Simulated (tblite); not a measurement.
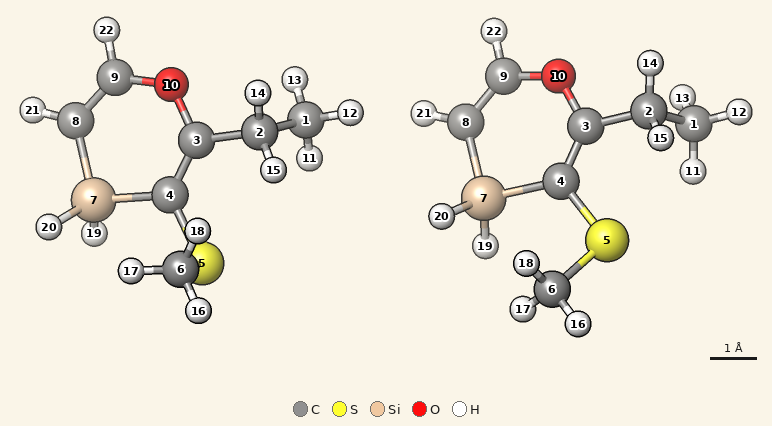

Two geometries of C₇H₁₂OSSi, drawn at one scale. One is the start of a relaxation, the other its converged end. A ball-and-stick model, seen at a tilt.

Theory: tblite 0.8.0, GFN2-xTB geometry optimisation, gas phase. 

**Which of the two is the end point?**

The right one is the relaxed one. Over 134 geometry steps the energy falls by 7.79 kcal/mol. The largest moves after the best rigid fit, 1.48 Å, are those of H17 and H18. Largest moves by element: H 1.48 Å, S 0.88 Å, C 0.65 Å, Si 0.51 Å, O 0.20 Å. Near-neighbour distances that change, for instance: C4–S5 1.731 → 1.774 Å, C9–O10 1.383 → 1.344 Å, C3–O10 1.396 → 1.365 Å, Si7–C8 1.827 → 1.858 Å. Among the angles between lasting bonds that change: C3–C4–S5 125.2° → 117.3°, S5–C4–Si7 115.0° → 120.1°, C9–C8–H21 121.6° → 117.4°. Among other motions, torsion angles change about C4–S5 by about 60°.

The GFN2-xTB geometry optimisation behind this (22 atoms in its input) took 1.4 s of wall time on one thread of Intel Xeon 6975P-C, with a peak memory of 0.18 GiB. The host was shared with other jobs, which can slow a run.
